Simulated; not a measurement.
# Relaxation around Mn on the Cd site in CdTe

Mn on the Cd site in CdTe, a crystal with space group F4̄3m: charge state +1, in a supercell of 54 atoms whose total spin moment was set to 4 μB. The atoms were relaxed with r²SCAN.

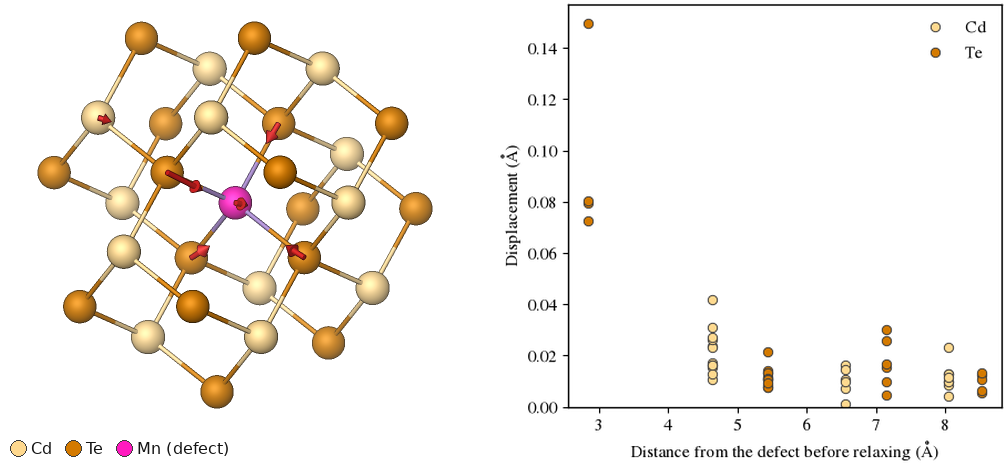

Left: the surroundings of the defect before relaxing, with arrows 10 times as long as the displacements. Right: how far each other atom moves.

The nearest neighbours of the Mn atom are four Te. Their distance from it shrinks from 2.84 to 2.75 Å on average. The largest displacement of another atom is 0.15 Å; beyond 7.0 Å, half the shortest distance between a defect and its periodic image, no atom moves by more than 0.04 Å.

The run (relaxation of atoms, r2SCAN, spin-polarised, MnCd26Te27, 54 atoms, charge +1, k-mesh 1×1×1, cutoff 500 eV) took 18 s on 1 × NVIDIA GB200 (shared by up to 2 runs) with 32 threads of Arm Neoverse V2, shared host.
